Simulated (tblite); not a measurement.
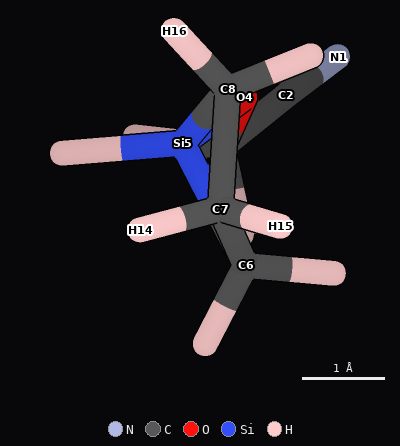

Fig. 1: The starting structure (stick view, seen at an oblique angle; atoms are numbered from 1 in the order of the input).

## Run report: C$_{5}$H$_{9}$NOSi, geometry relaxation (part 1 of 4)

The run: geometry relaxation of C$_{5}$H$_{9}$NOSi. Method and program: GFN2-xTB geometry optimisation, gas phase (tblite 0.8.0).

It belongs to a series of runs on one base structure; here: H on C replaced by CN.

The input
```
{"job": {"kind": "relax", "xc": "GFN2-xTB", "basis": "xTB"}, "charge": 0, "multiplicity": 1}
N      4.655500     0.528400     1.043900
C      3.654800     0.466800     0.426700
C      2.436500     0.362400    -0.363800
O      1.277700     0.599200     0.441600
Si    -0.217100     0.514600    -0.244000
C     -0.998000    -1.199100    -0.383000
C     -2.349200    -0.548400     0.041400
C     -1.706300     0.605600     0.890500
H      2.380600    -0.635900    -0.818800
H      2.463600     1.111400    -1.166500
H     -0.308900     1.310900    -1.499800
H     -0.992600    -1.658400    -1.370800
H     -0.593500    -1.905400     0.359000
H     -2.949000    -0.195800    -0.806900
H     -3.004700    -1.210100     0.624900
H     -2.274600     1.540300     0.893100
H     -1.481900     0.325700     1.922600
```

The first line tells a small driver script what to run in tblite; the rest is the geometry in Å.

Launch command:
```bash
OMP_NUM_THREADS=1 python <driver script> task.json out
```

Log
```
step      E/eV     max force
  0    -652.17132    4.157
  1    -651.81776   14.253
  2    -652.31360    1.090
  3    -652.34022    0.543
  4    -652.38089    0.645
  5    -652.38875    0.429
  6    -652.40031    0.258
  7    -652.40491    0.321
  8    -652.41067    0.200
  9    -652.41396    0.143
 10    -652.41657    0.130
 11    -652.41841    0.168
 12    -652.42034    0.123
 13    -652.42256    0.129
 14    -652.42514    0.129
 15    -652.42775    0.171
 16    -652.43029    0.155
 17    -652.43274    0.156
 18    -652.43517    0.159
 19    -652.43774    0.144
 20    -652.44086    0.146
 21    -652.44501    0.154
 22    -652.45030    0.202
 23    -652.45592    0.231
 24    -652.46137    0.258
 25    -652.46735    0.283
 26    -652.47336    0.224
 27    -652.47787    0.175
 28    -652.48051    0.098
 29    -652.48191    0.077
 30    -652.48302    0.097
 31    -652.48425    0.104
 32    -652.48529    0.141
 33    -652.48639    0.133
 34    -652.48743    0.181
 35    -652.48834    0.179
 36    -652.48931    0.116
 37    -652.48999    0.052
 38    -652.49041    0.043
 39    -652.49075    0.059
 40    -652.49114    0.058
 41    -652.49151    0.040
 42    -652.49182    0.037
 43    -652.49210    0.036
 44    -652.49240    0.044
 45    -652.49264    0.038
 46    -652.49278    0.021
 47    -652.49285    0.019
 48    -652.49291    0.021
 49    -652.49298    0.024
 50    -652.49304    0.023
 51    -652.49309    0.022
 52    -652.49312    0.020
 53    -652.49315    0.017
 54    -652.49319    0.021
 55    -652.49323    0.019
 56    -652.49327    0.020
 57    -652.49334    0.028
 58    -652.49345    0.032
 59    -652.49358    0.027
 60    -652.49369    0.025
 61    -652.49376    0.021
 62    -652.49380    0.017
 63    -652.49385    0.020
 64    -652.49389    0.016
 65    -652.49392    0.013
 66    -652.49394    0.010
```

Trajectory as extended XYZ (Å, eV, eV/Å), 48 of the 67 frames kept, from step=0 to step=66
```
17
Properties=species:S:1:pos:R:3:forces:R:3 step=0 energy=-652.17132
N     4.6555    0.5284    1.0439   -3.5540  -0.1860  -2.1490
C     3.6548    0.4668    0.4267    3.0950   0.1150   1.8990
C     2.4365    0.3624   -0.3638   -0.3620   0.2830   0.6250
O     1.2777    0.5992    0.4416    0.3810  -0.0590  -0.7180
Si   -0.2171    0.5146   -0.2440    0.8420   0.2050  -0.1020
C    -0.9980   -1.1991   -0.3830   -0.2520   0.0620  -0.5830
C    -2.3492   -0.5484    0.0414    0.5020  -0.3150   1.0530
C    -1.7063    0.6056    0.8905   -0.7510   0.2890  -0.4020
H     2.3806   -0.6359   -0.8188    0.0610   0.0520   0.0960
H     2.4636    1.1114   -1.1665    0.1070  -0.0400   0.0380
H    -0.3089    1.3109   -1.4998    0.0990  -0.1710   0.3580
H    -0.9926   -1.6584   -1.3708   -0.2210  -0.2940   0.1740
H    -0.5935   -1.9054    0.3590   -0.4430   0.2020  -0.2950
H    -2.9490   -0.1958   -0.8069    0.5070   0.1050   0.2300
H    -3.0047   -1.2101    0.6249    0.2340   0.1240  -0.0530
H    -2.2746    1.5403    0.8931    0.0260  -0.2780   0.1110
H    -1.4819    0.3257    1.9226   -0.2730  -0.0940  -0.2810
17
Properties=species:S:1:pos:R:3:forces:R:3 step=1 energy=-651.81776
N     4.6048    0.5257    1.0132   10.7910   0.7120   6.6880
C     3.6991    0.4684    0.4538  -12.1330  -0.8240  -7.4340
C     2.4313    0.3664   -0.3549    0.6680   0.1440   0.5830
O     1.2831    0.5983    0.4313    0.3030   0.0320  -0.3000
Si   -0.2051    0.5175   -0.2455    0.2570   0.0070   0.0120
C    -1.0016   -1.1982   -0.3914   -0.0670   0.2120  -0.1470
C    -2.3420   -0.5529    0.0565    0.2390   0.0020   0.2770
C    -1.7171    0.6097    0.8847   -0.0610  -0.0770  -0.2130
H     2.3815   -0.6352   -0.8174    0.1310   0.1910   0.2030
H     2.4651    1.1108   -1.1660    0.1750  -0.0820   0.1510
H    -0.3075    1.3085   -1.4947    0.1090  -0.0980   0.2520
H    -0.9957   -1.6626   -1.3683   -0.2650  -0.3400  -0.0390
H    -0.5998   -1.9025    0.3548   -0.3740   0.1900  -0.3020
H    -2.9418   -0.1943   -0.8036    0.5820   0.0000   0.4300
H    -3.0013   -1.2083    0.6241    0.1150  -0.0520   0.1350
H    -2.2743    1.5363    0.8947   -0.1980   0.0050   0.0590
H    -1.4858    0.3243    1.9186   -0.2710  -0.0230  -0.3540
17
Properties=species:S:1:pos:R:3:forces:R:3 step=3 energy=-652.34022
N     4.6317    0.5280    1.0304   -0.4200  -0.0100  -0.2380
C     3.6583    0.4649    0.4299    0.0850  -0.0090   0.1280
C     2.4335    0.3686   -0.3499    0.0230   0.0280  -0.0570
O     1.2880    0.5991    0.4251    0.0670   0.0820  -0.0800
Si   -0.1995    0.5178   -0.2453    0.0970  -0.0310   0.0380
C    -1.0030   -1.1941   -0.3951   -0.0150   0.1170  -0.1810
C    -2.3369   -0.5533    0.0629    0.1350  -0.0320   0.1450
C    -1.7190    0.6089    0.8803    0.0330   0.0570  -0.1290
H     2.3837   -0.6318   -0.8139    0.0950   0.1110   0.1260
H     2.4682    1.1093   -1.1638    0.1490  -0.0340   0.0570
H    -0.3051    1.3064   -1.4894    0.1110  -0.0470   0.1720
H    -1.0013   -1.6696   -1.3688   -0.2710  -0.2640  -0.0120
H    -0.6077   -1.8986    0.3486   -0.2810   0.1180  -0.2110
H    -2.9298   -0.1941   -0.7949    0.4460   0.0360   0.3080
H    -2.9987   -1.2092    0.6268    0.1290  -0.0570   0.1490
H    -2.2781    1.5360    0.8959   -0.1710  -0.0340   0.0200
H    -1.4914    0.3238    1.9114   -0.2140  -0.0340  -0.2360
17
Properties=species:S:1:pos:R:3:forces:R:3 step=4 energy=-652.38089
N     4.6168    0.5282    1.0226    0.5330   0.0420   0.3610
C     3.6492    0.4631    0.4286   -0.4970  -0.0060  -0.2480
C     2.4351    0.3715   -0.3494   -0.0340   0.0060  -0.1450
O     1.2944    0.6035    0.4169   -0.0860   0.1160   0.1640
Si   -0.1908    0.5167   -0.2435   -0.0750  -0.0470   0.0320
C    -1.0048   -1.1861   -0.4067    0.0050  -0.0770  -0.1360
C    -2.3269   -0.5554    0.0747    0.0650  -0.0570   0.0230
C    -1.7193    0.6116    0.8711    0.0970   0.1470   0.0170
H     2.3895   -0.6245   -0.8058    0.0590  -0.0990  -0.0090
H     2.4773    1.1068   -1.1598    0.1390   0.0910  -0.1050
H    -0.2982    1.3028   -1.4777    0.0980   0.0490   0.0170
H    -1.0179   -1.6866   -1.3695   -0.2580  -0.1210  -0.0250
H    -0.6262   -1.8905    0.3345   -0.0680  -0.0370  -0.0290
H    -2.9009   -0.1921   -0.7749    0.0600   0.1320  -0.0480
H    -2.9906   -1.2124    0.6355    0.1550  -0.0490   0.1510
H    -2.2885    1.5338    0.8977   -0.1220  -0.0540  -0.0600
H    -1.5052    0.3217    1.8957   -0.0730  -0.0380   0.0400
17
Properties=species:S:1:pos:R:3:forces:R:3 step=6 energy=-652.40031
N     4.6154    0.5292    1.0249   -0.1340  -0.0060  -0.0280
C     3.6418    0.4637    0.4296    0.2150   0.0510   0.1340
C     2.4323    0.3741   -0.3556    0.0040   0.0300   0.0430
O     1.2941    0.6126    0.4206    0.0100   0.0450  -0.0170
Si   -0.1897    0.5136   -0.2416    0.0100  -0.0090  -0.0450
C    -1.0059   -1.1870   -0.4192   -0.0320  -0.0980   0.0060
C    -2.3181   -0.5579    0.0811   -0.0350   0.0610  -0.0610
C    -1.7144    0.6189    0.8683   -0.0380  -0.0450   0.0790
H     2.3955   -0.6271   -0.8026   -0.0190  -0.0450  -0.0300
H     2.4903    1.1113   -1.1648    0.0470   0.0370  -0.0760
H    -0.2882    1.3043   -1.4707    0.0770   0.0700  -0.0310
H    -1.0434   -1.7034   -1.3726   -0.1920  -0.0360  -0.0490
H    -0.6393   -1.8894    0.3254    0.0620  -0.1210   0.0260
H    -2.8827   -0.1831   -0.7672   -0.1010   0.0700  -0.0720
H    -2.9760   -1.2169    0.6496    0.1530   0.0160   0.0610
H    -2.3020    1.5301    0.8944   -0.0430  -0.0430  -0.0800
H    -1.5166    0.3189    1.8907    0.0160   0.0220   0.1400
17
Properties=species:S:1:pos:R:3:forces:R:3 step=7 energy=-652.40491
N     4.6155    0.5296    1.0269   -0.2340  -0.0110  -0.0850
C     3.6413    0.4648    0.4309    0.2750   0.0510   0.1580
C     2.4316    0.3753   -0.3570    0.0450   0.0290   0.0630
O     1.2938    0.6161    0.4219    0.0420   0.0190  -0.0880
Si   -0.1898    0.5125   -0.2419    0.0260  -0.0090  -0.0520
C    -1.0067   -1.1894   -0.4224   -0.0420  -0.0660   0.0350
C    -2.3165   -0.5575    0.0813   -0.0400   0.0650  -0.0510
C    -1.7134    0.6202    0.8692   -0.0540  -0.0920   0.0620
H     2.3969   -0.6290   -0.8024   -0.0340   0.0260  -0.0060
H     2.4949    1.1135   -1.1680    0.0160  -0.0150  -0.0220
H    -0.2839    1.3062   -1.4696    0.0680   0.0620  -0.0290
H    -1.0543   -1.7086   -1.3745   -0.1580  -0.0120  -0.0330
H    -0.6415   -1.8916    0.3236    0.0680  -0.1150   0.0080
H    -2.8802   -0.1790   -0.7670   -0.1130   0.0330  -0.0360
H    -2.9690   -1.2179    0.6548    0.1240   0.0340   0.0220
H    -2.3066    1.5283    0.8918   -0.0120  -0.0420  -0.0700
H    -1.5193    0.3185    1.8924    0.0220   0.0440   0.1230
17
Properties=species:S:1:pos:R:3:forces:R:3 step=8 energy=-652.41067
N     4.6151    0.5301    1.0306   -0.1870  -0.0040  -0.0560
C     3.6421    0.4671    0.4332    0.1760   0.0330   0.0890
C     2.4322    0.3774   -0.3578    0.0870   0.0200   0.0480
O     1.2942    0.6213    0.4219    0.0580  -0.0100  -0.1520
Si   -0.1896    0.5106   -0.2432    0.0250  -0.0190  -0.0430
C    -1.0086   -1.1940   -0.4260   -0.0460  -0.0100   0.0440
C    -2.3152   -0.5557    0.0805   -0.0250   0.0320  -0.0160
C    -1.7129    0.6202    0.8718   -0.0300  -0.1040   0.0190
H     2.3978   -0.6307   -0.8023   -0.0370   0.1150   0.0310
H     2.5013    1.1158   -1.1723   -0.0120  -0.0780   0.0510
H    -0.2767    1.3103   -1.4689    0.0530   0.0420  -0.0150
H    -1.0721   -1.7155   -1.3775   -0.1000   0.0220   0.0100
H    -0.6428   -1.8972    0.3214    0.0440  -0.0790  -0.0410
H    -2.8796   -0.1730   -0.7676   -0.1020  -0.0240   0.0350
H    -2.9571   -1.2184    0.6621    0.0470   0.0410  -0.0230
H    -2.3128    1.5248    0.8868    0.0340  -0.0440  -0.0440
H    -1.5223    0.3191    1.8975    0.0150   0.0670   0.0640
17
Properties=species:S:1:pos:R:3:forces:R:3 step=10 energy=-652.41657
N     4.6131    0.5310    1.0366    0.0790   0.0190   0.1020
C     3.6449    0.4706    0.4358   -0.0730   0.0010  -0.0480
C     2.4373    0.3804   -0.3570    0.0420   0.0080  -0.0130
O     1.2965    0.6259    0.4148   -0.0040  -0.0070  -0.0740
Si   -0.1888    0.5075   -0.2467   -0.0030  -0.0260  -0.0220
C    -1.0129   -1.1993   -0.4278   -0.0180   0.0300  -0.0060
C    -2.3151   -0.5533    0.0792    0.0060  -0.0420   0.0440
C    -1.7129    0.6160    0.8753    0.0560  -0.0070  -0.0300
H     2.3970   -0.6267   -0.8007    0.0030   0.0730   0.0240
H     2.5072    1.1143   -1.1743    0.0050  -0.0420   0.0300
H    -0.2668    1.3165   -1.4693    0.0290   0.0070   0.0090
H    -1.0947   -1.7204   -1.3794   -0.0320   0.0410   0.0340
H    -0.6417   -1.9069    0.3167   -0.0150  -0.0130  -0.0910
H    -2.8853   -0.1685   -0.7665   -0.0540  -0.0640   0.0950
H    -2.9440   -1.2172    0.6680   -0.0810  -0.0110  -0.0150
H    -2.3163    1.5187    0.8795    0.0650  -0.0260  -0.0140
H    -1.5243    0.3234    1.9059   -0.0040   0.0590  -0.0250
17
Properties=species:S:1:pos:R:3:forces:R:3 step=11 energy=-652.41841
N     4.6124    0.5316    1.0397    0.1150   0.0220   0.1200
C     3.6460    0.4718    0.4365   -0.0850  -0.0020  -0.0420
C     2.4400    0.3816   -0.3567    0.0040   0.0070  -0.0210
O     1.2974    0.6269    0.4101   -0.0300   0.0050  -0.0060
Si   -0.1884    0.5059   -0.2485   -0.0090  -0.0200  -0.0230
C    -1.0147   -1.2001   -0.4282   -0.0070   0.0220  -0.0280
C    -2.3152   -0.5534    0.0798    0.0040  -0.0520   0.0600
C    -1.7119    0.6141    0.8756    0.0680   0.0290  -0.0310
H     2.3966   -0.6233   -0.7995    0.0250   0.0040   0.0000
H     2.5088    1.1125   -1.1739    0.0240   0.0080  -0.0160
H    -0.2631    1.3186   -1.4692    0.0180  -0.0020   0.0090
H    -1.1021   -1.7206   -1.3791   -0.0170   0.0340   0.0100
H    -0.6414   -1.9103    0.3131   -0.0250   0.0000  -0.0840
H    -2.8889   -0.1690   -0.7637   -0.0390  -0.0600   0.0900
H    -2.9421   -1.2169    0.6691   -0.1060  -0.0370   0.0090
H    -2.3155    1.5162    0.8769    0.0610  -0.0030  -0.0120
H    -1.5248    0.3264    1.9080   -0.0010   0.0440  -0.0370
17
Properties=species:S:1:pos:R:3:forces:R:3 step=13 energy=-652.42256
N     4.6118    0.5341    1.0506   -0.0050   0.0150   0.0330
C     3.6489    0.4749    0.4397    0.0270   0.0080   0.0610
C     2.4457    0.3849   -0.3567   -0.0380   0.0060  -0.0070
O     1.2978    0.6298    0.4003   -0.0220   0.0150   0.0980
Si   -0.1875    0.5015   -0.2543   -0.0010   0.0030  -0.0260
C    -1.0195   -1.2010   -0.4313   -0.0160  -0.0220  -0.0440
C    -2.3152   -0.5566    0.0856   -0.0310  -0.0320   0.0630
C    -1.7061    0.6115    0.8745    0.0090   0.0400  -0.0050
H     2.3979   -0.6168   -0.7974    0.0610  -0.1070  -0.0380
H     2.5146    1.1102   -1.1751    0.0500   0.0860  -0.0760
H    -0.2537    1.3231   -1.4685   -0.0080  -0.0070  -0.0160
H    -1.1205   -1.7198   -1.3791    0.0030   0.0130  -0.0840
H    -0.6427   -1.9180    0.2997   -0.0070  -0.0050  -0.0270
H    -2.8982   -0.1736   -0.7515   -0.0190  -0.0320   0.0460
H    -2.9441   -1.2189    0.6732   -0.0760  -0.0570   0.0630
H    -2.3104    1.5112    0.8702    0.0370   0.0670  -0.0230
H    -1.5260    0.3355    1.9103    0.0390   0.0070  -0.0170
17
Properties=species:S:1:pos:R:3:forces:R:3 step=14 energy=-652.42514
N     4.6116    0.5362    1.0592   -0.1010   0.0080  -0.0350
C     3.6510    0.4772    0.4431    0.0710   0.0150   0.1020
C     2.4487    0.3874   -0.3571   -0.0290  -0.0010   0.0010
O     1.2976    0.6322    0.3960    0.0110   0.0030   0.0970
Si   -0.1869    0.4985   -0.2588    0.0070   0.0110  -0.0130
C    -1.0233   -1.2019   -0.4348   -0.0360  -0.0420  -0.0360
C    -2.3159   -0.5598    0.0914   -0.0510  -0.0120   0.0440
C    -1.7017    0.6109    0.8734   -0.0470   0.0170   0.0110
H     2.4006   -0.6151   -0.7968    0.0720  -0.1020  -0.0340
H     2.5201    1.1107   -1.1777    0.0480   0.0810  -0.0530
H    -0.2473    1.3259   -1.4682   -0.0230  -0.0080  -0.0370
H    -1.1333   -1.7191   -1.3814    0.0120   0.0090  -0.1260
H    -0.6442   -1.9233    0.2895    0.0110  -0.0140   0.0050
H    -2.9047   -0.1776   -0.7415   -0.0150  -0.0140   0.0180
H    -2.9474   -1.2220    0.6779   -0.0220  -0.0450   0.0840
H    -2.3060    1.5096    0.8650    0.0240   0.0980  -0.0300
H    -1.5259    0.3420    1.9111    0.0680  -0.0060   0.0010
17
Properties=species:S:1:pos:R:3:forces:R:3 step=15 energy=-652.42775
N     4.6109    0.5388    1.0686   -0.1550   0.0050  -0.0720
C     3.6528    0.4798    0.4478    0.0600   0.0170   0.0960
C     2.4516    0.3899   -0.3578   -0.0030  -0.0100   0.0040
O     1.2976    0.6349    0.3933    0.0410  -0.0190   0.0530
Si   -0.1864    0.4954   -0.2638    0.0090   0.0090   0.0100
C    -1.0281   -1.2038   -0.4392   -0.0520  -0.0460  -0.0210
C    -2.3175   -0.5635    0.0983   -0.0570   0.0030   0.0150
C    -1.6978    0.6106    0.8724   -0.0860  -0.0090   0.0190
H     2.4049   -0.6148   -0.7966    0.0750  -0.0520  -0.0120
H     2.5269    1.1127   -1.1813    0.0350   0.0430   0.0030
H    -0.2410    1.3289   -1.4688   -0.0340  -0.0130  -0.0500
H    -1.1467   -1.7181   -1.3863    0.0180   0.0150  -0.1340
H    -0.6454   -1.9291    0.2787    0.0220  -0.0170   0.0180
H    -2.9120   -0.1820   -0.7306   -0.0160   0.0010  -0.0040
H    -2.9513   -1.2260    0.6845    0.0400  -0.0210   0.0950
H    -2.3010    1.5098    0.8588    0.0150   0.1070  -0.0300
H    -1.5245    0.3487    1.9119    0.0880  -0.0110   0.0110
17
Properties=species:S:1:pos:R:3:forces:R:3 step=17 energy=-652.43274
N     4.6062    0.5442    1.0851   -0.0750   0.0120  -0.0160
C     3.6533    0.4851    0.4577   -0.0690   0.0060  -0.0170
C     2.4571    0.3934   -0.3592    0.0290  -0.0230   0.0040
O     1.2994    0.6376    0.3906    0.0230  -0.0700  -0.0740
Si   -0.1856    0.4899   -0.2716   -0.0170  -0.0140   0.0420
C    -1.0397   -1.2094   -0.4482   -0.0340  -0.0020   0.0010
C    -2.3238   -0.5705    0.1113   -0.0170   0.0120  -0.0350
C    -1.6951    0.6099    0.8715   -0.0530  -0.0160   0.0010
H     2.4172   -0.6163   -0.7967    0.0600   0.0630   0.0270
H     2.5406    1.1178   -1.1862   -0.0020  -0.0440   0.1070
H    -0.2320    1.3329   -1.4728   -0.0420  -0.0460  -0.0250
H    -1.1688   -1.7141   -1.4020    0.0200   0.0470  -0.0440
H    -0.6464   -1.9405    0.2597    0.0000  -0.0050  -0.0160
H    -2.9272   -0.1905   -0.7112   -0.0310   0.0110  -0.0210
H    -2.9560   -1.2343    0.7020    0.1280   0.0280   0.0840
H    -2.2900    1.5162    0.8461    0.0120   0.0410  -0.0070
H    -1.5162    0.3606    1.9138    0.0690  -0.0010  -0.0100
17
Properties=species:S:1:pos:R:3:forces:R:3 step=18 energy=-652.43517
N     4.6020    0.5469    1.0918    0.0070   0.0190   0.0440
C     3.6517    0.4876    0.4619   -0.1090   0.0000  -0.0600
C     2.4599    0.3942   -0.3596    0.0150  -0.0230   0.0030
O     1.3007    0.6366    0.3884   -0.0240  -0.0830  -0.1010
Si   -0.1857    0.4873   -0.2738   -0.0350  -0.0240   0.0280
C    -1.0459   -1.2122   -0.4522   -0.0010   0.0320   0.0000
C    -2.3276   -0.5734    0.1163    0.0160   0.0160  -0.0410
C    -1.6959    0.6095    0.8713    0.0060   0.0060  -0.0160
H     2.4248   -0.6163   -0.7964    0.0480   0.0720   0.0230
H     2.5467    1.1196   -1.1857   -0.0150  -0.0530   0.1080
H    -0.2299    1.3331   -1.4757   -0.0410  -0.0680   0.0030
H    -1.1768   -1.7106   -1.4110    0.0150   0.0610   0.0200
H    -0.6465   -1.9455    0.2514   -0.0260   0.0040  -0.0430
H    -2.9350   -0.1942   -0.7036   -0.0400   0.0050  -0.0160
H    -2.9552   -1.2375    0.7124    0.1380   0.0400   0.0680
H    -2.2844    1.5211    0.8404    0.0100  -0.0130   0.0120
H    -1.5098    0.3656    1.9142    0.0360   0.0070  -0.0320
17
Properties=species:S:1:pos:R:3:forces:R:3 step=20 energy=-652.44086
N     4.5900    0.5542    1.1081    0.0950   0.0300   0.1070
C     3.6456    0.4935    0.4707   -0.0380  -0.0030  -0.0120
C     2.4662    0.3947   -0.3599   -0.0420  -0.0150   0.0120
O     1.3012    0.6293    0.3777   -0.1090  -0.0800  -0.0370
Si   -0.1880    0.4802   -0.2783   -0.0370  -0.0190  -0.0560
C    -1.0591   -1.2160   -0.4616    0.0600   0.0720  -0.0110
C    -2.3344   -0.5781    0.1253    0.0660   0.0390  -0.0150
C    -1.6964    0.6094    0.8694    0.1150   0.0550  -0.0400
H     2.4449   -0.6131   -0.7950    0.0180  -0.0210  -0.0370
H     2.5594    1.1213   -1.1793   -0.0310   0.0120   0.0050
H    -0.2277    1.3287   -1.4814   -0.0460  -0.0900   0.0300
H    -1.1947   -1.6991   -1.4295   -0.0010   0.0650   0.0930
H    -0.6492   -1.9565    0.2295   -0.0660   0.0080  -0.0690
H    -2.9547   -0.2021   -0.6868   -0.0470  -0.0210   0.0180
H    -2.9439   -1.2420    0.7401    0.1090   0.0450   0.0200
H    -2.2719    1.5305    0.8285   -0.0110  -0.0880   0.0460
H    -1.4941    0.3772    1.9129   -0.0350   0.0100  -0.0550
```

Run time: the GFN2-xTB geometry optimisation behind this (17 atoms in its input) took 0.77 s on one thread of Arm Neoverse N1, with a peak memory of 0.18 GiB. The host was shared with other jobs, which can slow a run.
